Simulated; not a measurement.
# Run report: BSiH₅Cl₂O, molecular dynamics (part 1 of 5)

- system: BSiH₅Cl₂O
- method: RKS r2SCAN/cc-pVDZ

It belongs to a series of runs on one base structure; here: dynamics from the highest image of the converged band. Figures and captions count atoms from 1; the log counts them from 0 in places.

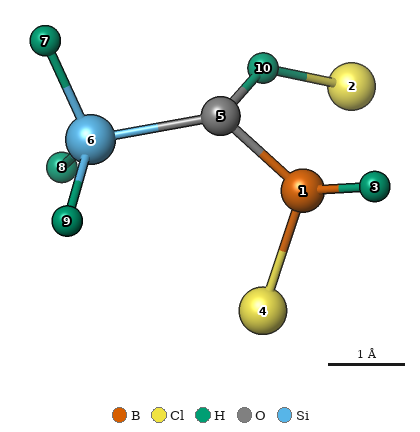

Fig. 1: The input geometry (ball-and-stick view, seen at a tilt; atoms are numbered from 1 in the order of the input).

The input:
```yaml
crystal:
  periodic: [false, false, false]
  atoms:
    - { symbol: B, position_ang: [-0.022299, -0.214046, -0.063947] }
    - { symbol: Cl, position_ang: [-0.231139, -0.017251, 2.167989] }
    - { symbol: H, position_ang: [0.980876, 0.406758, -0.257129] }
    - { symbol: Cl, position_ang: [-1.524388, 0.267774, -0.902583] }
    - { symbol: O, position_ang: [0.121831, -1.666241, 0.199987] }
    - { symbol: Si, position_ang: [-0.910098, -2.938231, -0.409273] }
    - { symbol: H, position_ang: [-0.255537, -4.175571, 0.098298] }
    - { symbol: H, position_ang: [-2.282153, -2.784836, 0.1492] }
    - { symbol: H, position_ang: [-0.88603, -2.861695, -1.893932] }
    - { symbol: H, position_ang: [0.034136, -1.321161, 1.402591] }
basis:
  gaussian: { orbitals: cc-pVDZ }
hamiltonian:
  xc: r2scan
md:
  timestep: 0.5
  n_steps: 200
  ensemble: nve
  temperature: 100.0
  initial_velocities: maxwell_boltzmann
  seed: 4292
```

Run on 4 threads of Intel Xeon (Granite Rapids), 32 GiB of memory available, shared host.

Launched with:
```bash
dft run input.yaml --threads 4 --pin off --max-ram 5120MiB --backend cpu --events-out ev --progress --plain --runs-dir out
```

The program's output:
```
Engine: dft, x86_64-unknown-linux-gnu
Functional definition: r2SCAN
  parameter k0 = 0.174
  parameter k1 = 0.065
  parameter a1 = 4.9479
  exchange = r2scan_x(k0 = k0, k1 = k1, a1 = a1)
  correlation = r2scan_c
1345 factors; their error is unknown
mean field evaluation 1: about -35723.5218 eV, gradient 4.1e1 eV
mean field evaluation 2: about -35714.1083 eV, gradient 8.1e1 eV
mean field evaluation 4: about -35726.5722 eV, gradient 2.8e0 eV
mean field evaluation 8: about -35726.5921 eV, gradient 2.7e-2 eV
mean field evaluation 16: about -35726.5197 eV, gradient 2.2e-5 eV
mean field -35726.51968771 eV, -1312.9253822185 hartree, gradient 2.2e-5 eV, S^2 0.000000; 0 other end points of the search recorded, 0 dependent functions left out
the calculation of the forces begins
reference -35726.51969778 eV, -1312.9253825886 hartree; 33, 33 occupied and 74, 74 virtual orbitals, 1345 factors
md step     0: t =     0.00 fs  T =   100.0 K  F+E_penalty+E_count = -35726.51968771 eV  E_kin = 0.103408 eV  conserved = -35726.41627971 eV  (28 SCF iters)
these checks for a lower state are left out or cut short: starts, cluster_reference, orbital_swaps, neighbouring_geometries, increment
1345 factors; their error is unknown
mean field -35726.51882527 eV, -1312.9253505243 hartree, gradient 7.4e-6 eV, S^2 0.000000; 0 other end points of the search recorded, 0 dependent functions left out
the calculation of the forces begins
reference -35726.51883534 eV, -1312.9253508944 hartree; 33, 33 occupied and 74, 74 virtual orbitals, 1345 factors
md step     1: t =     0.50 fs  T =    99.2 K  F+E_penalty+E_count = -35726.51882527 eV  E_kin = 0.102555 eV  conserved = -35726.41626993 eV  (32 SCF iters)
[... from here on the SCF iterations and repeated set-up lines of each step are left out, up to the last step ...]
md step     2: t =     1.00 fs  T =    96.5 K  F+E_penalty+E_count = -35726.51607922 eV  E_kin = 0.099836 eV  conserved = -35726.41624303 eV  (32 SCF iters)
md step     3: t =     1.50 fs  T =    92.5 K  F+E_penalty+E_count = -35726.51187144 eV  E_kin = 0.095668 eV  conserved = -35726.41620383 eV  (32 SCF iters)
md step     4: t =     2.00 fs  T =    87.7 K  F+E_penalty+E_count = -35726.50681748 eV  E_kin = 0.090658 eV  conserved = -35726.41615953 eV  (31 SCF iters)
md step     5: t =     2.50 fs  T =    82.7 K  F+E_penalty+E_count = -35726.50161337 eV  E_kin = 0.085495 eV  conserved = -35726.41611851 eV  (32 SCF iters)
md step     6: t =     3.00 fs  T =    78.2 K  F+E_penalty+E_count = -35726.49690702 eV  E_kin = 0.080819 eV  conserved = -35726.41608814 eV  (32 SCF iters)
md step     7: t =     3.50 fs  T =    74.6 K  F+E_penalty+E_count = -35726.49318190 eV  E_kin = 0.077109 eV  conserved = -35726.41607291 eV  (32 SCF iters)
md step     8: t =     4.00 fs  T =    72.1 K  F+E_penalty+E_count = -35726.49067928 eV  E_kin = 0.074604 eV  conserved = -35726.41607481 eV  (32 SCF iters)
md step     9: t =     4.50 fs  T =    70.9 K  F+E_penalty+E_count = -35726.48937166 eV  E_kin = 0.073280 eV  conserved = -35726.41609157 eV  (32 SCF iters)
md step    10: t =     5.00 fs  T =    70.5 K  F+E_penalty+E_count = -35726.48899780 eV  E_kin = 0.072880 eV  conserved = -35726.41611770 eV  (32 SCF iters)
md step    11: t =     5.50 fs  T =    70.6 K  F+E_penalty+E_count = -35726.48914882 eV  E_kin = 0.073003 eV  conserved = -35726.41614598 eV  (32 SCF iters)
md step    12: t =     6.00 fs  T =    70.8 K  F+E_penalty+E_count = -35726.48938466 eV  E_kin = 0.073216 eV  conserved = -35726.41616851 eV  (32 SCF iters)
md step    13: t =     6.50 fs  T =    70.8 K  F+E_penalty+E_count = -35726.48935612 eV  E_kin = 0.073177 eV  conserved = -35726.41617903 eV  (32 SCF iters)
md step    14: t =     7.00 fs  T =    70.3 K  F+E_penalty+E_count = -35726.48890283 eV  E_kin = 0.072729 eV  conserved = -35726.41617420 eV  (32 SCF iters)
md step    15: t =     7.50 fs  T =    69.6 K  F+E_penalty+E_count = -35726.48810575 eV  E_kin = 0.071951 eV  conserved = -35726.41615439 eV  (32 SCF iters)
md step    16: t =     8.00 fs  T =    68.8 K  F+E_penalty+E_count = -35726.48728282 eV  E_kin = 0.071159 eV  conserved = -35726.41612353 eV  (32 SCF iters)
md step    17: t =     8.50 fs  T =    68.5 K  F+E_penalty+E_count = -35726.48692925 eV  E_kin = 0.070842 eV  conserved = -35726.41608755 eV  (28 SCF iters)
md step    18: t =     9.00 fs  T =    69.2 K  F+E_penalty+E_count = -35726.48762026 eV  E_kin = 0.071566 eV  conserved = -35726.41605395 eV  (32 SCF iters)
md step    19: t =     9.50 fs  T =    71.4 K  F+E_penalty+E_count = -35726.48989650 eV  E_kin = 0.073867 eV  conserved = -35726.41602906 eV  (32 SCF iters)
md step    20: t =    10.00 fs  T =    75.6 K  F+E_penalty+E_count = -35726.49416299 eV  E_kin = 0.078145 eV  conserved = -35726.41601783 eV  (32 SCF iters)
md step    21: t =    10.50 fs  T =    81.8 K  F+E_penalty+E_count = -35726.50061819 eV  E_kin = 0.084597 eV  conserved = -35726.41602130 eV  (32 SCF iters)
md step    22: t =    11.00 fs  T =    90.1 K  F+E_penalty+E_count = -35726.50923070 eV  E_kin = 0.093192 eV  conserved = -35726.41603849 eV  (32 SCF iters)
md step    23: t =    11.50 fs  T =   100.3 K  F+E_penalty+E_count = -35726.51975633 eV  E_kin = 0.103690 eV  conserved = -35726.41606602 eV  (32 SCF iters)
md step    24: t =    12.00 fs  T =   111.9 K  F+E_penalty+E_count = -35726.53178968 eV  E_kin = 0.115690 eV  conserved = -35726.41609983 eV  (31 SCF iters)
md step    25: t =    12.50 fs  T =   124.5 K  F+E_penalty+E_count = -35726.54483247 eV  E_kin = 0.128697 eV  conserved = -35726.41613509 eV  (31 SCF iters)
md step    26: t =    13.00 fs  T =   137.5 K  F+E_penalty+E_count = -35726.55836848 eV  E_kin = 0.142201 eV  conserved = -35726.41616737 eV  (31 SCF iters)
md step    27: t =    13.50 fs  T =   150.6 K  F+E_penalty+E_count = -35726.57193381 eV  E_kin = 0.155741 eV  conserved = -35726.41619270 eV  (31 SCF iters)
md step    28: t =    14.00 fs  T =   163.4 K  F+E_penalty+E_count = -35726.58517825 eV  E_kin = 0.168970 eV  conserved = -35726.41620793 eV  (31 SCF iters)
md step    29: t =    14.50 fs  T =   175.7 K  F+E_penalty+E_count = -35726.59791200 eV  E_kin = 0.181701 eV  conserved = -35726.41621120 eV  (31 SCF iters)
md step    30: t =    15.00 fs  T =   187.5 K  F+E_penalty+E_count = -35726.61013120 eV  E_kin = 0.193929 eV  conserved = -35726.41620244 eV  (31 SCF iters)
md step    31: t =    15.50 fs  T =   199.0 K  F+E_penalty+E_count = -35726.62201452 eV  E_kin = 0.205831 eV  conserved = -35726.41618391 eV  (31 SCF iters)
md step    32: t =    16.00 fs  T =   210.5 K  F+E_penalty+E_count = -35726.63388399 eV  E_kin = 0.217724 eV  conserved = -35726.41616034 eV  (30 SCF iters)
md step    33: t =    16.50 fs  T =   222.4 K  F+E_penalty+E_count = -35726.64612844 eV  E_kin = 0.229990 eV  conserved = -35726.41613849 eV  (31 SCF iters)
md step    34: t =    17.00 fs  T =   235.0 K  F+E_penalty+E_count = -35726.65909897 eV  E_kin = 0.242973 eV  conserved = -35726.41612552 eV  (30 SCF iters)
md step    35: t =    17.50 fs  T =   248.4 K  F+E_penalty+E_count = -35726.67300014 eV  E_kin = 0.256873 eV  conserved = -35726.41612689 eV  (29 SCF iters)
md step    36: t =    18.00 fs  T =   262.7 K  F+E_penalty+E_count = -35726.68780874 eV  E_kin = 0.271665 eV  conserved = -35726.41614422 eV  (31 SCF iters)
md step    37: t =    18.50 fs  T =   277.6 K  F+E_penalty+E_count = -35726.70324926 eV  E_kin = 0.287074 eV  conserved = -35726.41617512 eV  (31 SCF iters)
md step    38: t =    19.00 fs  T =   292.6 K  F+E_penalty+E_count = -35726.71883619 eV  E_kin = 0.302623 eV  conserved = -35726.41621333 eV  (30 SCF iters)
md step    39: t =    19.50 fs  T =   307.3 K  F+E_penalty+E_count = -35726.73397500 eV  E_kin = 0.317725 eV  conserved = -35726.41625018 eV  (31 SCF iters)
md step    40: t =    20.00 fs  T =   320.9 K  F+E_penalty+E_count = -35726.74809483 eV  E_kin = 0.331817 eV  conserved = -35726.41627811 eV  (31 SCF iters)
md step    41: t =    20.50 fs  T =   333.1 K  F+E_penalty+E_count = -35726.76077047 eV  E_kin = 0.344479 eV  conserved = -35726.41629188 eV  (30 SCF iters)
md step    42: t =    21.00 fs  T =   343.8 K  F+E_penalty+E_count = -35726.77180180 eV  E_kin = 0.355511 eV  conserved = -35726.41629061 eV  (30 SCF iters)
md step    43: t =    21.50 fs  T =   352.9 K  F+E_penalty+E_count = -35726.78122965 eV  E_kin = 0.364953 eV  conserved = -35726.41627668 eV  (31 SCF iters)
md step    44: t =    22.00 fs  T =   360.7 K  F+E_penalty+E_count = -35726.78929718 eV  E_kin = 0.373042 eV  conserved = -35726.41625505 eV  (31 SCF iters)
md step    45: t =    22.50 fs  T =   367.6 K  F+E_penalty+E_count = -35726.79637053 eV  E_kin = 0.380138 eV  conserved = -35726.41623218 eV  (30 SCF iters)
md step    46: t =    23.00 fs  T =   373.9 K  F+E_penalty+E_count = -35726.80283718 eV  E_kin = 0.386623 eV  conserved = -35726.41621424 eV  (31 SCF iters)
md step    47: t =    23.50 fs  T =   379.9 K  F+E_penalty+E_count = -35726.80901483 eV  E_kin = 0.392812 eV  conserved = -35726.41620303 eV  (30 SCF iters)
md step    48: t =    24.00 fs  T =   385.8 K  F+E_penalty+E_count = -35726.81511056 eV  E_kin = 0.398912 eV  conserved = -35726.41619875 eV  (31 SCF iters)
md step    49: t =    24.50 fs  T =   391.7 K  F+E_penalty+E_count = -35726.82120934 eV  E_kin = 0.405006 eV  conserved = -35726.41620300 eV  (30 SCF iters)
md step    50: t =    25.00 fs  T =   397.5 K  F+E_penalty+E_count = -35726.82727283 eV  E_kin = 0.411063 eV  conserved = -35726.41620994 eV  (31 SCF iters)
md step    51: t =    25.50 fs  T =   403.3 K  F+E_penalty+E_count = -35726.83321855 eV  E_kin = 0.417008 eV  conserved = -35726.41621034 eV  (30 SCF iters)
md step    52: t =    26.00 fs  T =   408.9 K  F+E_penalty+E_count = -35726.83902961 eV  E_kin = 0.422823 eV  conserved = -35726.41620620 eV  (31 SCF iters)
md step    53: t =    26.50 fs  T =   414.4 K  F+E_penalty+E_count = -35726.84476684 eV  E_kin = 0.428571 eV  conserved = -35726.41619538 eV  (31 SCF iters)
md step    54: t =    27.00 fs  T =   420.1 K  F+E_penalty+E_count = -35726.85060101 eV  E_kin = 0.434427 eV  conserved = -35726.41617361 eV  (28 SCF iters)
md step    55: t =    27.50 fs  T =   426.2 K  F+E_penalty+E_count = -35726.85682951 eV  E_kin = 0.440676 eV  conserved = -35726.41615338 eV  (30 SCF iters)
md step    56: t =    28.00 fs  T =   432.8 K  F+E_penalty+E_count = -35726.86373740 eV  E_kin = 0.447595 eV  conserved = -35726.41614228 eV  (30 SCF iters)
md step    57: t =    28.50 fs  T =   440.3 K  F+E_penalty+E_count = -35726.87147138 eV  E_kin = 0.455326 eV  conserved = -35726.41614582 eV  (29 SCF iters)
md step    58: t =    29.00 fs  T =   448.5 K  F+E_penalty+E_count = -35726.87994453 eV  E_kin = 0.463775 eV  conserved = -35726.41616970 eV  (29 SCF iters)
md step    59: t =    29.50 fs  T =   457.0 K  F+E_penalty+E_count = -35726.88878228 eV  E_kin = 0.472575 eV  conserved = -35726.41620760 eV  (30 SCF iters)
md step    60: t =    30.00 fs  T =   465.3 K  F+E_penalty+E_count = -35726.89740204 eV  E_kin = 0.481152 eV  conserved = -35726.41625019 eV  (30 SCF iters)
md step    61: t =    30.50 fs  T =   472.8 K  F+E_penalty+E_count = -35726.90517488 eV  E_kin = 0.488892 eV  conserved = -35726.41628296 eV  (31 SCF iters)
md step    62: t =    31.00 fs  T =   479.0 K  F+E_penalty+E_count = -35726.91164209 eV  E_kin = 0.495350 eV  conserved = -35726.41629184 eV  (29 SCF iters)
md step    63: t =    31.50 fs  T =   483.9 K  F+E_penalty+E_count = -35726.91670910 eV  E_kin = 0.500436 eV  conserved = -35726.41627352 eV  (29 SCF iters)
md step    64: t =    32.00 fs  T =   487.8 K  F+E_penalty+E_count = -35726.92070415 eV  E_kin = 0.504471 eV  conserved = -35726.41623311 eV  (29 SCF iters)
md step    65: t =    32.50 fs  T =   491.4 K  F+E_penalty+E_count = -35726.92429760 eV  E_kin = 0.508116 eV  conserved = -35726.41618202 eV  (29 SCF iters)
md step    66: t =    33.00 fs  T =   495.3 K  F+E_penalty+E_count = -35726.92832652 eV  E_kin = 0.512193 eV  conserved = -35726.41613312 eV  (29 SCF iters)
md step    67: t =    33.50 fs  T =   500.4 K  F+E_penalty+E_count = -35726.93357874 eV  E_kin = 0.517478 eV  conserved = -35726.41610095 eV  (29 SCF iters)
md step    68: t =    34.00 fs  T =   507.2 K  F+E_penalty+E_count = -35726.94057559 eV  E_kin = 0.524481 eV  conserved = -35726.41609421 eV  (30 SCF iters)
md step    69: t =    34.50 fs  T =   515.7 K  F+E_penalty+E_count = -35726.94942720 eV  E_kin = 0.533312 eV  conserved = -35726.41611529 eV  (29 SCF iters)
md step    70: t =    35.00 fs  T =   525.7 K  F+E_penalty+E_count = -35726.95978964 eV  E_kin = 0.543629 eV  conserved = -35726.41616094 eV  (29 SCF iters)
md step    71: t =    35.50 fs  T =   536.4 K  F+E_penalty+E_count = -35726.97092197 eV  E_kin = 0.554701 eV  conserved = -35726.41622130 eV  (29 SCF iters)
md step    72: t =    36.00 fs  T =   546.9 K  F+E_penalty+E_count = -35726.98184205 eV  E_kin = 0.565560 eV  conserved = -35726.41628241 eV  (29 SCF iters)
md step    73: t =    36.50 fs  T =   556.3 K  F+E_penalty+E_count = -35726.99154561 eV  E_kin = 0.575216 eV  conserved = -35726.41632999 eV  (29 SCF iters)
md step    74: t =    37.00 fs  T =   563.7 K  F+E_penalty+E_count = -35726.99923415 eV  E_kin = 0.582882 eV  conserved = -35726.41635234 eV  (28 SCF iters)
md step    75: t =    37.50 fs  T =   568.8 K  F+E_penalty+E_count = -35727.00450522 eV  E_kin = 0.588163 eV  conserved = -35726.41634231 eV  (29 SCF iters)
md step    76: t =    38.00 fs  T =   571.7 K  F+E_penalty+E_count = -35727.00746324 eV  E_kin = 0.591163 eV  conserved = -35726.41630062 eV  (30 SCF iters)
md step    77: t =    38.50 fs  T =   573.0 K  F+E_penalty+E_count = -35727.00871236 eV  E_kin = 0.592477 eV  conserved = -35726.41623581 eV  (30 SCF iters)
md step    78: t =    39.00 fs  T =   573.5 K  F+E_penalty+E_count = -35727.00922404 eV  E_kin = 0.593061 eV  conserved = -35726.41616304 eV  (30 SCF iters)
md step    79: t =    39.50 fs  T =   574.4 K  F+E_penalty+E_count = -35727.01010220 eV  E_kin = 0.594002 eV  conserved = -35726.41610025 eV  (30 SCF iters)
md step    80: t =    40.00 fs  T =   576.6 K  F+E_penalty+E_count = -35727.01230580 eV  E_kin = 0.596243 eV  conserved = -35726.41606296 eV  (29 SCF iters)
md step    81: t =    40.50 fs  T =   580.6 K  F+E_penalty+E_count = -35727.01640952 eV  E_kin = 0.600351 eV  conserved = -35726.41605901 eV  (30 SCF iters)
md step    82: t =    41.00 fs  T =   586.4 K  F+E_penalty+E_count = -35727.02247932 eV  E_kin = 0.606392 eV  conserved = -35726.41608682 eV  (30 SCF iters)
md step    83: t =    41.50 fs  T =   593.7 K  F+E_penalty+E_count = -35727.03009570 eV  E_kin = 0.613959 eV  conserved = -35726.41613621 eV  (30 SCF iters)
md step    84: t =    42.00 fs  T =   601.8 K  F+E_penalty+E_count = -35727.03850657 eV  E_kin = 0.622314 eV  conserved = -35726.41619291 eV  (30 SCF iters)
md step    85: t =    42.50 fs  T =   609.8 K  F+E_penalty+E_count = -35727.04684708 eV  E_kin = 0.630604 eV  conserved = -35726.41624300 eV  (30 SCF iters)
md step    86: t =    43.00 fs  T =   617.0 K  F+E_penalty+E_count = -35727.05435483 eV  E_kin = 0.638078 eV  conserved = -35726.41627651 eV  (31 SCF iters)
md step    87: t =    43.50 fs  T =   623.0 K  F+E_penalty+E_count = -35727.06052533 eV  E_kin = 0.644236 eV  conserved = -35726.41628915 eV  (32 SCF iters)
md step    88: t =    44.00 fs  T =   627.5 K  F+E_penalty+E_count = -35727.06518263 eV  E_kin = 0.648901 eV  conserved = -35726.41628124 eV  (31 SCF iters)
md step    89: t =    44.50 fs  T =   630.7 K  F+E_penalty+E_count = -35727.06847065 eV  E_kin = 0.652213 eV  conserved = -35726.41625790 eV  (30 SCF iters)
md step    90: t =    45.00 fs  T =   633.0 K  F+E_penalty+E_count = -35727.07077785 eV  E_kin = 0.654552 eV  conserved = -35726.41622557 eV  (31 SCF iters)
md step    91: t =    45.50 fs  T =   634.8 K  F+E_penalty+E_count = -35727.07262564 eV  E_kin = 0.656433 eV  conserved = -35726.41619279 eV  (30 SCF iters)
md step    92: t =    46.00 fs  T =   636.7 K  F+E_penalty+E_count = -35727.07453662 eV  E_kin = 0.658370 eV  conserved = -35726.41616701 eV  (30 SCF iters)
md step    93: t =    46.50 fs  T =   639.0 K  F+E_penalty+E_count = -35727.07691296 eV  E_kin = 0.660759 eV  conserved = -35726.41615409 eV  (29 SCF iters)
md step    94: t =    47.00 fs  T =   641.9 K  F+E_penalty+E_count = -35727.07994539 eV  E_kin = 0.663789 eV  conserved = -35726.41615669 eV  (30 SCF iters)
md step    95: t =    47.50 fs  T =   645.4 K  F+E_penalty+E_count = -35727.08357543 eV  E_kin = 0.667403 eV  conserved = -35726.41617274 eV  (31 SCF iters)
md step    96: t =    48.00 fs  T =   649.2 K  F+E_penalty+E_count = -35727.08752602 eV  E_kin = 0.671329 eV  conserved = -35726.41619693 eV  (30 SCF iters)
md step    97: t =    48.50 fs  T =   652.9 K  F+E_penalty+E_count = -35727.09139189 eV  E_kin = 0.675171 eV  conserved = -35726.41622086 eV  (30 SCF iters)
md step    98: t =    49.00 fs  T =   656.2 K  F+E_penalty+E_count = -35727.09476918 eV  E_kin = 0.678532 eV  conserved = -35726.41623670 eV  (30 SCF iters)
md step    99: t =    49.50 fs  T =   658.7 K  F+E_penalty+E_count = -35727.09737887 eV  E_kin = 0.681139 eV  conserved = -35726.41623959 eV  (29 SCF iters)
md step   100: t =    50.00 fs  T =   660.4 K  F+E_penalty+E_count = -35727.09914093 eV  E_kin = 0.682910 eV  conserved = -35726.41623057 eV  (29 SCF iters)
md step   101: t =    50.50 fs  T =   661.4 K  F+E_penalty+E_count = -35727.10016447 eV  E_kin = 0.683949 eV  conserved = -35726.41621564 eV  (30 SCF iters)
md step   102: t =    51.00 fs  T =   661.9 K  F+E_penalty+E_count = -35727.10065916 eV  E_kin = 0.684457 eV  conserved = -35726.41620255 eV  (29 SCF iters)
md step   103: t =    51.50 fs  T =   662.1 K  F+E_penalty+E_count = -35727.10081213 eV  E_kin = 0.684614 eV  conserved = -35726.41619838 eV  (29 SCF iters)
md step   104: t =    52.00 fs  T =   661.9 K  F+E_penalty+E_count = -35727.10068630 eV  E_kin = 0.684482 eV  conserved = -35726.41620436 eV  (29 SCF iters)
md step   105: t =    52.50 fs  T =   661.4 K  F+E_penalty+E_count = -35727.10019722 eV  E_kin = 0.683981 eV  conserved = -35726.41621649 eV  (30 SCF iters)
md step   106: t =    53.00 fs  T =   660.4 K  F+E_penalty+E_count = -35727.09917416 eV  E_kin = 0.682947 eV  conserved = -35726.41622717 eV  (30 SCF iters)
md step   107: t =    53.50 fs  T =   658.8 K  F+E_penalty+E_count = -35727.09747481 eV  E_kin = 0.681246 eV  conserved = -35726.41622904 eV  (30 SCF iters)
md step   108: t =    54.00 fs  T =   656.5 K  F+E_penalty+E_count = -35727.09509669 eV  E_kin = 0.678879 eV  conserved = -35726.41621815 eV  (30 SCF iters)
md step   109: t =    54.50 fs  T =   653.8 K  F+E_penalty+E_count = -35727.09223628 eV  E_kin = 0.676041 eV  conserved = -35726.41619549 eV  (30 SCF iters)
md step   110: t =    55.00 fs  T =   650.9 K  F+E_penalty+E_count = -35727.08927372 eV  E_kin = 0.673108 eV  conserved = -35726.41616588 eV  (30 SCF iters)
md step   111: t =    55.50 fs  T =   648.5 K  F+E_penalty+E_count = -35727.08669463 eV  E_kin = 0.670558 eV  conserved = -35726.41613680 eV  (31 SCF iters)
md step   112: t =    56.00 fs  T =   646.8 K  F+E_penalty+E_count = -35727.08497580 eV  E_kin = 0.668861 eV  conserved = -35726.41611521 eV  (30 SCF iters)
md step   113: t =    56.50 fs  T =   646.3 K  F+E_penalty+E_count = -35727.08447123 eV  E_kin = 0.668365 eV  conserved = -35726.41610668 eV  (29 SCF iters)
```

The r2SCAN/cc-pVDZ dynamics run behind this (10 atoms in its input) took 3.8 min (wall time) on 4 threads of Intel Xeon 6975P-C (Granite Rapids). The machine was shared with other jobs. The program was a development build.
